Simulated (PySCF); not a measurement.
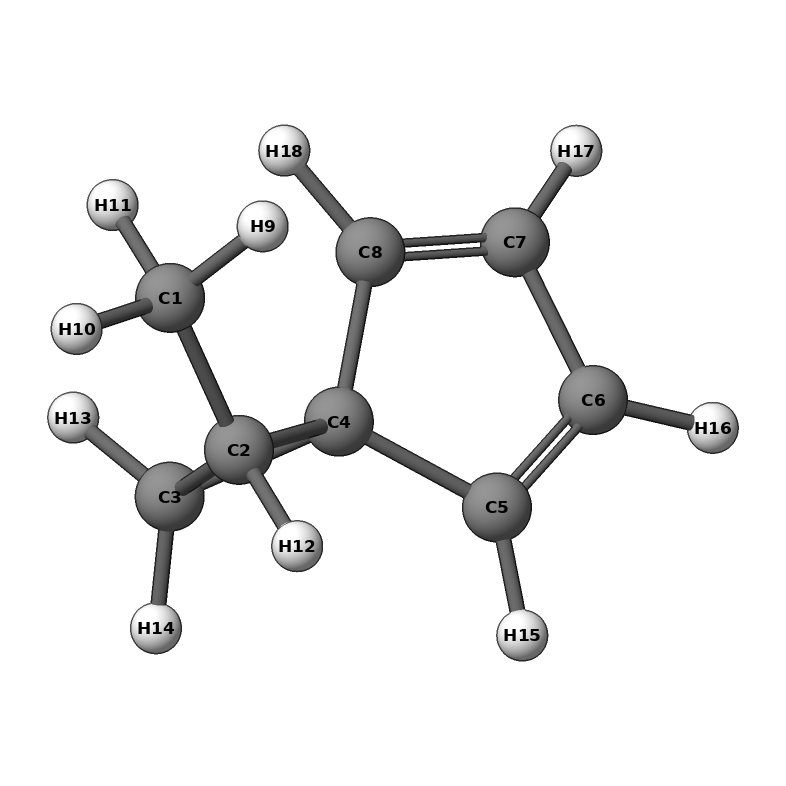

The questions are on isotropic NMR shieldings of the C atoms. Geometry: a frame of a GFN2-xTB molecular-dynamics simulation, not a minimum. Method: GIAO PBE0/pcSseg-1 NMR shielding, non-relativistic, gas phase (PySCF 2.14.0).

Which C atom is the most shielded (lowest chemical shift)?

Answer. C1 (165.7 ppm).

Which C atom is the least shielded (highest chemical shift)?

Answer. C8 (42.6 ppm).

How wide is the range of C shifts?

Answer. 123.1 ppm.

Give the isotropic NMR shieldings of the C atoms atom by atom.

```tsv
atom	σ (ppm)
C1	165.7
C2	162.5
C3	159.4
C4	138.8
C5	44.8
C6	44.9
C7	51.0
C8	42.6
```

Timing: the PBE0/pcSseg-1 NMR shielding run behind this (18 atoms in its input) took 98 s (wall time) on one thread (processor not recorded).
